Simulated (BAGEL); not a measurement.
# HF/3-21G (density fitting with qzvpp-jkfit) run of C2H6LiN (SMILES [Li][N](C)C)

What is the vertical electron affinity of C2H6LiN at HF/3-21G (density fitting with qzvpp-jkfit)? 

Program for the calculation: BAGEL 1.2.2.

5 further runs of the same task are left out: 3 that didn't finish, 2 set aside as unsound or not needed. Runs told in other sessions of the task aren't counted.

## Step 1: The structure to begin with

The species is C2H6LiN (10 atoms), meant as a singlet with charge 0. SMILES: `[Li][N](C)C`. The coordinates come from a PBE0-D4/def2-TZVP relaxation.

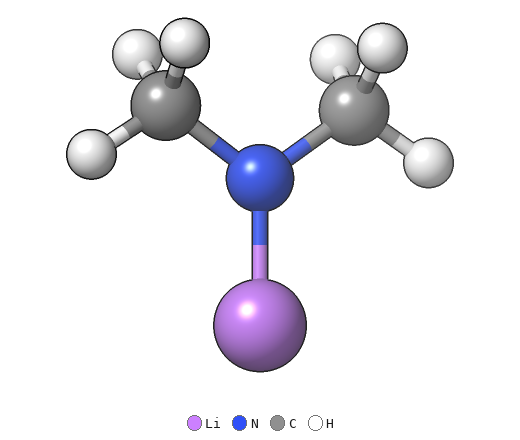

Viewed from a chosen angle; lithium purple, nitrogen blue, carbon grey, hydrogen white.

## Step 2: The energy at HF/3-21G (density fitting with qzvpp-jkfit)

Input file calc.json:

```json
{ "bagel": [

{
  "title": "molecule",
  "basis": "3-21g",
  "df_basis": "qzvpp-jkfit",
  "angstrom": true,
  "geometry": [
    { "atom": "Li", "xyz": [   -1.785100,   -0.986400,   -1.208700 ] },
    { "atom": "N", "xyz": [   -0.474200,   -0.268400,   -0.324500 ] },
    { "atom": "C", "xyz": [    0.116700,    1.006300,   -0.604200 ] },
    { "atom": "C", "xyz": [    0.189400,   -0.858100,    0.800000 ] },
    { "atom": "H", "xyz": [   -0.364300,    1.495300,   -1.462000 ] },
    { "atom": "H", "xyz": [    0.043400,    1.715300,    0.245400 ] },
    { "atom": "H", "xyz": [    1.197800,    0.941500,   -0.843100 ] },
    { "atom": "H", "xyz": [   -0.234300,   -1.840000,    1.050100 ] },
    { "atom": "H", "xyz": [    0.119600,   -0.240700,    1.718700 ] },
    { "atom": "H", "xyz": [    1.274100,   -1.015900,    0.631200 ] }
  ]
},
{ "title": "hf" },
{ "title": "print", "file": "orbitals.molden", "orbitals": true }

]}
```

Started as:

```console
$ BAGEL_NUM_THREADS=1 BAGEL calc.json > calc.out
```

What it wrote:

```text
* using 1 threads per process

  ===============================================================
  ===============================================================

  *** Geometry ***

  { "atom" : "Li", "xyz" : [     -3.373350,     -1.864026,     -2.284112 ] },
  { "atom" : "N", "xyz" : [     -0.896108,     -0.507202,     -0.613216 ] },
  { "atom" : "C", "xyz" : [      0.220531,      1.901631,     -1.141773 ] },
  { "atom" : "C", "xyz" : [      0.357914,     -1.621574,      1.511781 ] },
  { "atom" : "H", "xyz" : [     -0.688427,      2.825707,     -2.762780 ] },
  { "atom" : "H", "xyz" : [      0.082014,      3.241447,      0.463739 ] },
  { "atom" : "H", "xyz" : [      2.263514,      1.779177,     -1.593228 ] },
  { "atom" : "H", "xyz" : [     -0.442763,     -3.477096,      1.984401 ] },
  { "atom" : "H", "xyz" : [      0.226011,     -0.454857,      3.247872 ] },
  { "atom" : "H", "xyz" : [      2.407700,     -1.919773,      1.192795 ] },

  Number of auxiliary basis functions:      386

  Since a DF basis is specified, we compute 2- and 3-index integrals:
    o Being stored without compression. Storage requirement is 0.007 GB

  Number of basis functions:       48
  Number of electrons      :       28

    * METHOD: MOLECULE                             0.17

  *** RHF ***

  === Nuclear Repulsion ===
    92.9644758151

      * DIIS with orbital gradients will be used.

  === RHF iteration (3-21g) ===
      0       -140.13947524          0.02990207           0.02
      1       -140.24389918          0.01933411           0.02
      2       -140.30823489          0.00204611           0.02
      3       -140.30926338          0.00032732           0.02
      4       -140.30929374          0.00008934           0.02
      5       -140.30929709          0.00001623           0.02
      6       -140.30929726          0.00000393           0.03
      7       -140.30929727          0.00000096           0.02
      8       -140.30929728          0.00000030           0.03
      9       -140.30929728          0.00000014           0.02
     10       -140.30929728          0.00000003           0.02
     11       -140.30929728          0.00000001           0.02
     12       -140.30929728          0.00000000           0.03
    * SCF iteration converged.

    * Permanent dipole moment:
           (    1.558726,     0.854043,     1.051449) a.u.

    * METHOD: HF                                   0.44

    * METHOD: PRINT                                0.01

  ===============================================================
```

It took 0.81 s on 1 thread of Arm Neoverse N1, shared host.

## Step 3: The doublet anion

Input file job.json:

```json
{ "bagel": [

{
  "title": "molecule",
  "basis": "3-21g",
  "df_basis": "qzvpp-jkfit",
  "angstrom": true,
  "geometry": [
    { "atom": "Li", "xyz": [   -1.785100,   -0.986400,   -1.208700 ] },
    { "atom": "N", "xyz": [   -0.474200,   -0.268400,   -0.324500 ] },
    { "atom": "C", "xyz": [    0.116700,    1.006300,   -0.604200 ] },
    { "atom": "C", "xyz": [    0.189400,   -0.858100,    0.800000 ] },
    { "atom": "H", "xyz": [   -0.364300,    1.495300,   -1.462000 ] },
    { "atom": "H", "xyz": [    0.043400,    1.715300,    0.245400 ] },
    { "atom": "H", "xyz": [    1.197800,    0.941500,   -0.843100 ] },
    { "atom": "H", "xyz": [   -0.234300,   -1.840000,    1.050100 ] },
    { "atom": "H", "xyz": [    0.119600,   -0.240700,    1.718700 ] },
    { "atom": "H", "xyz": [    1.274100,   -1.015900,    0.631200 ] }
  ]
},
{ "title": "uhf", "charge": -1, "nopen": 1 },
{ "title": "print", "file": "orbitals.molden", "orbitals": true }

]}
```

Started as:

```console
$ BAGEL_NUM_THREADS=1 BAGEL job.json > job.out
```

What it wrote:

```text
* using 1 threads per process

  ===============================================================
  ===============================================================

  *** Geometry ***

  { "atom" : "Li", "xyz" : [     -3.373350,     -1.864026,     -2.284112 ] },
  { "atom" : "N", "xyz" : [     -0.896108,     -0.507202,     -0.613216 ] },
  { "atom" : "C", "xyz" : [      0.220531,      1.901631,     -1.141773 ] },
  { "atom" : "C", "xyz" : [      0.357914,     -1.621574,      1.511781 ] },
  { "atom" : "H", "xyz" : [     -0.688427,      2.825707,     -2.762780 ] },
  { "atom" : "H", "xyz" : [      0.082014,      3.241447,      0.463739 ] },
  { "atom" : "H", "xyz" : [      2.263514,      1.779177,     -1.593228 ] },
  { "atom" : "H", "xyz" : [     -0.442763,     -3.477096,      1.984401 ] },
  { "atom" : "H", "xyz" : [      0.226011,     -0.454857,      3.247872 ] },
  { "atom" : "H", "xyz" : [      2.407700,     -1.919773,      1.192795 ] },

  Number of auxiliary basis functions:      386

  Since a DF basis is specified, we compute 2- and 3-index integrals:
    o Being stored without compression. Storage requirement is 0.007 GB

  Number of basis functions:       48
  Number of electrons      :       28

    * METHOD: MOLECULE                             0.17

  *** Open-shell HF ***

  === Nuclear Repulsion ===
    92.9644758151

      * DIIS with orbital gradients will be used.

  === UHF iteration (3-21g) ===
      0       -140.09415781          0.06213789           0.05
      1       -140.21919276          0.04249933           0.05
      2       -140.26833522          0.02967034           0.05
      3       -140.30509806          0.00186060           0.05
      4       -140.30599416          0.00070487           0.05
      5       -140.30615393          0.00026682           0.05
      6       -140.30621354          0.00006729           0.05
      7       -140.30621673          0.00001386           0.05
      8       -140.30621718          0.00000601           0.05
      9       -140.30621739          0.00000175           0.05
     10       -140.30621746          0.00000092           0.05
     11       -140.30621749          0.00000053           0.05
     12       -140.30621749          0.00000034           0.05
     13       -140.30621750          0.00000013           0.05
     14       -140.30621750          0.00000004           0.05
     15       -140.30621750          0.00000001           0.05
     16       -140.30621750          0.00000000           0.05
    * SCF iteration converged.

    * S^2 (UHF) is 0.7513

    * Permanent dipole moment:
           (   -3.294482,    -1.802860,    -2.221078) a.u.

    * METHOD: UHF                                  0.99

    * METHOD: PRINT                                0.01

  ===============================================================
```

It took 1.4 s on 1 thread of Arm Neoverse N1, shared host.

## Step 4: Summary of results

At HF/3-21G (density fitting with qzvpp-jkfit):

| quantity | value |
| --- | --- |
| singlet C2H6LiN: total energy | -140.30930 Eh |
| singlet C2H6LiN: dipole moment | 5.25 D |
| singlet C2H6LiN: HOMO energy | -6.70 eV |
| singlet C2H6LiN: LUMO energy | 0.20 eV |
| singlet C2H6LiN: HOMO–LUMO gap | 6.90 eV |
| doublet anion: total energy | -140.30622 Eh |
| doublet anion: ⟨S²⟩ | 0.751 |
| vertical electron affinity (to the doublet anion) | -0.084 eV |

What this shows: The anion lies 0.08 eV (8.1 kJ/mol) above the neutral: the electron isn't bound at this level, and such a value depends on the basis. Without diffuse functions anions come out too high. Hartree–Fock misses the correlation that binds many anions.
